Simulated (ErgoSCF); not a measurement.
# AlH2S (SMILES [AlH][SH]): UOLYP/6-31G(d,p) (spherical functions)

Aim: the vertical ionisation energy of AlH2S at UOLYP/6-31G** (spherical functions), from 2 runs. 

The calculation is run with ErgoSCF 3.8.

7 further runs of the same task are left out: 2 that didn't finish, 5 set aside as unsound or not needed.

## Step 1: The system as given

AlH2S: 4 atoms, total charge 0, spin state doublet. SMILES: `[AlH][SH]`. Geometry: a GFN2-xTB relaxation, a rough one for these elements and not checked as a minimum.

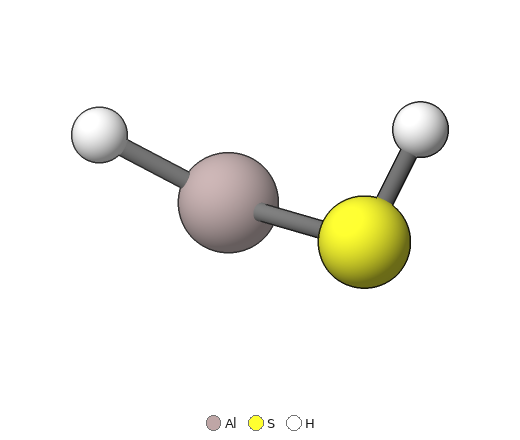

Viewed from a chosen angle; aluminium light grey, sulfur yellow, hydrogen white.

## Step 2: A single-point energy at UOLYP/6-31G(d,p) (spherical functions)

Contents of ergo.in:

```
set_nthreads("env")
tmpdir = "."
scf.max_number_of_iterations = 80
basis = "6-31Gss"
XC.type = "Turbo"
spin_polarization = 1
scf.output_mulliken_pop = 1
charge = 0
molecule_inline Angstrom
Al 0.020450 -1.017690 -0.287090
S  0.929090 0.997900 -0.109060
H  -0.780810 -1.587390 0.940650
H  -0.168730 1.607180 -0.544510
EOF
run "OLYP"
```

Launch:

```bash
$ ergo ergo.in
```

Log:

```text
[...]
INDF Weighted mixed functional:
[...]
INSC Energy   1 =       -325.47188644317
[...]
INDE PURIFICATION CONVERGED after 46 iterations
[...]
INDE PURIFICATION CONVERGED after 34 iterations
[...]
INDE PURIFICATION CONVERGED after 34 iterations
[...]
INDE E(LUMO) - E(HOMO) <=          0.13748243106 =          3.74108755142 eV
[...]
INSC Energy  28 =       -641.77603316808  ( diff     -0.000000000008185 )
[...]
RESC CONVERGED after  28 iterations.
RESC FINAL ENERGY:       -641.77603316808
RESC FINAL <S2> =          0.75179364551
[...]
INSC SCF: dipole_moment_x [atomic units] =      -0.47389170
INSC SCF: dipole_moment_y [atomic units] =      -0.25609391
INSC SCF: dipole_moment_z [atomic units] =      -0.18018957
[...]
```

Run time: 9.6 s. Hardware: 1 thread of Arm Neoverse V2, shared host.

## Step 3: The singlet cation, same level

Contents of run.inp:

```
set_nthreads(1)
molecule_inline Angstrom
Al     0.020450    -1.017690    -0.287090
S      0.929090     0.997900    -0.109060
H     -0.780810    -1.587390     0.940650
H     -0.168730     1.607180    -0.544510
EOF
tmpdir = "."
XC.type = "Turbo"
charge = 1
scf.output_mulliken_pop = 1
basis = "6-31Gss"
scf.max_number_of_iterations = 80
scf.force_unrestricted = 1
run "OLYP"
```

Launch:

```bash
$ ergo run.inp
```

Log:

```text
[...]
INDF Weighted mixed functional:
[...]
INSC Energy   1 =       -318.09124576169
[...]
INDE PURIFICATION CONVERGED after 34 iterations
[...]
INDE PURIFICATION CONVERGED after 34 iterations
[...]
INDE PURIFICATION CONVERGED after 38 iterations
[...]
INDE E(LUMO) - E(HOMO) <=          0.07832133720 =          2.13123216811 eV
[...]
INSC Energy  32 =       -641.50366014188  ( diff     -0.000000000001819 )
[...]
RESC CONVERGED after  32 iterations.
RESC FINAL ENERGY:       -641.50366014188
RESC FINAL <S2> =          0.00000000000
[...]
INSC SCF: dipole_moment_x [atomic units] =      -0.05979058
INSC SCF: dipole_moment_y [atomic units] =      -1.46754517
INSC SCF: dipole_moment_z [atomic units] =      -0.94670181
[...]
```

Wall time 11 s (1 thread of Arm Neoverse V2, shared host).

## Step 4: Outcome

At UOLYP/6-31G** (spherical functions):

```
                                          quantity          value
                       doublet AlH2S: total energy  -641.77603 Eh
                      doublet AlH2S: dipole moment         1.44 D
                               doublet AlH2S: ⟨S²⟩          0.752
                      singlet cation: total energy  -641.50366 Eh
vertical ionisation energy (to the singlet cation)       7.412 eV
```

Removing an electron at fixed nuclei costs 7.41 eV (715 kJ/mol). Only the singlet of the ionised species was computed; a triplet could lie lower. Mulliken charges (doublet AlH2S) run from -0.30 on S2 to +0.31 on Al1.
